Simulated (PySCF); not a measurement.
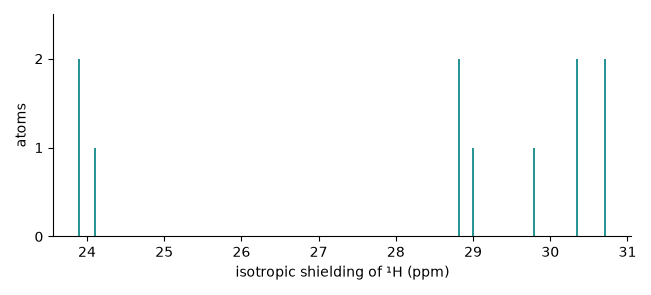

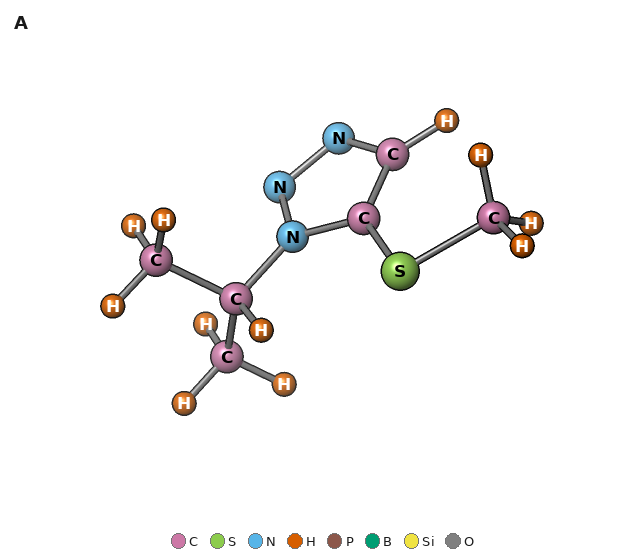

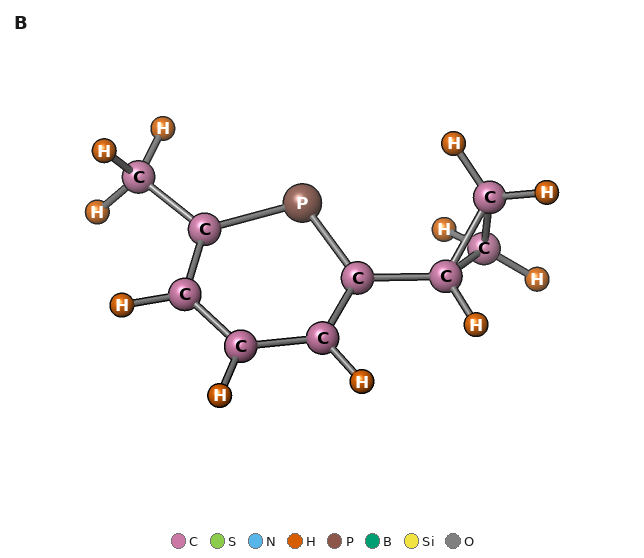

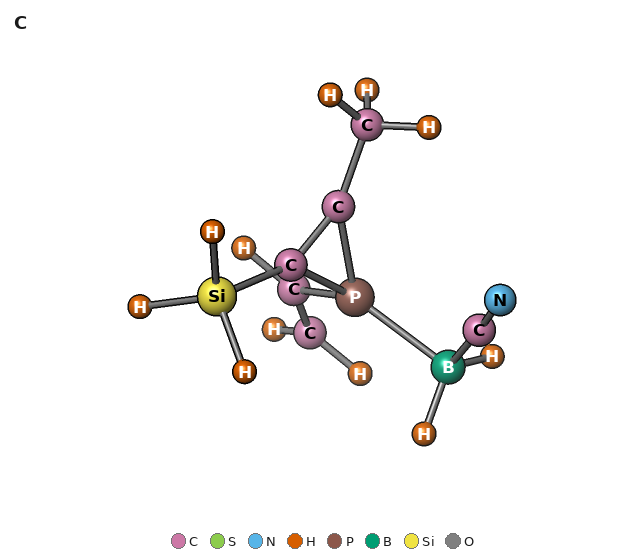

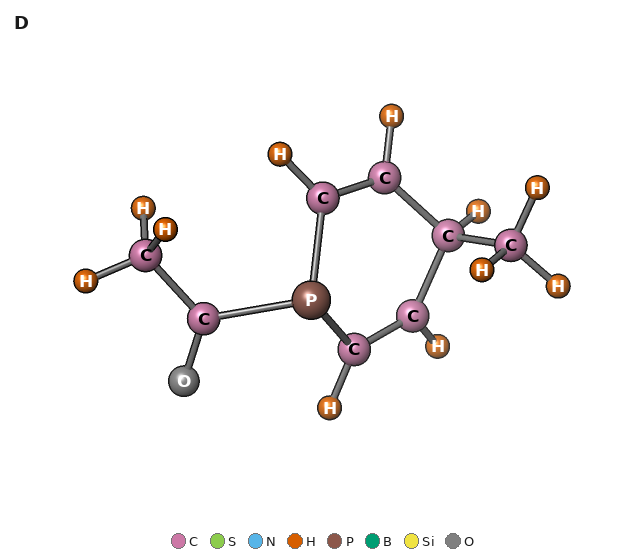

The sticks are computed shieldings of one of the molecules, for one fixed geometry (GFN2-xTB) with near-equal lines merged to their mean. Low shielding means a high chemical shift. Method: GIAO PBE0/pcSseg-1 NMR shielding, non-relativistic, gas phase (PySCF 2.14.0).

> Match the spectrum to a structure.

B, `Cc1cccc(C2CC2)p1`. Its 11 H atoms give lines at 23.90 (2 atoms), 24.10, 28.82 (2 atoms), 29.01, 29.78, 30.34 (2 atoms), 30.71 (2 atoms) ppm.

The geometry is semi-empirical. Around B, P, Si such bond lengths and angles can be off by a tenth of an ångström or more and by several degrees, and values that hang on the shape move with them.

Timing: 4 timed runs behind this (PBE0/pcSseg-1 NMR shielding; inputs of 21 atoms) needed 2 to 2.8 min of wall time each, on one thread (processor not recorded).
